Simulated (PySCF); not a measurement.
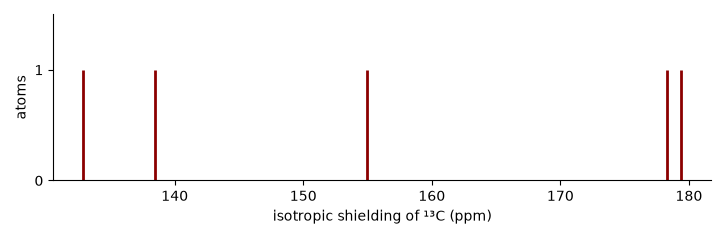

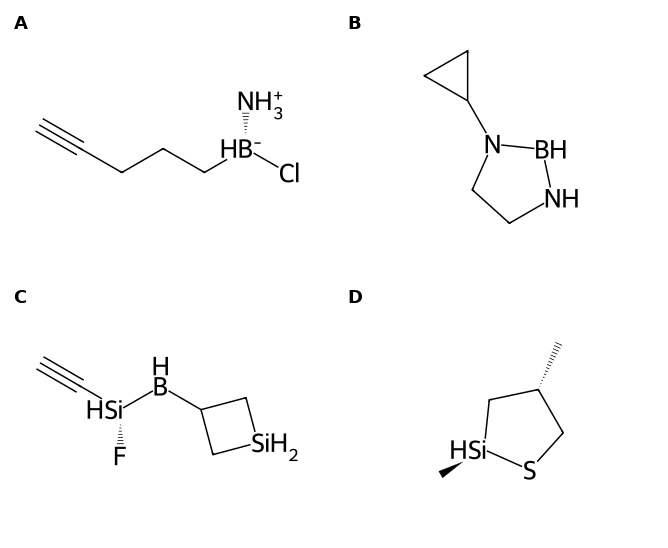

The sticks are computed shieldings of one of the molecules, for one fixed geometry (GFN2-xTB) with near-equal lines merged to their mean. Low shielding means a high chemical shift. Method: GIAO PBE0/pcSseg-1 NMR shielding, non-relativistic, gas phase (PySCF 2.14.0).

Question: Match the spectrum to a structure.

Answer: B, `B1NCCN1C1CC1`. Its 5 C atoms give lines at 132.9, 138.5, 155.0, 178.3, 179.4 ppm.

The geometry is semi-empirical. Around B, Si such bond lengths and angles can be off by a tenth of an ångström or more and by several degrees, and values that hang on the shape move with them.

Cost: 4 timed runs behind this (PBE0/pcSseg-1 NMR shielding; inputs of 19 atoms) took 54 to 94 s of wall time each, on one thread of Arm Neoverse N1. The hosts were shared, so the times are rough.
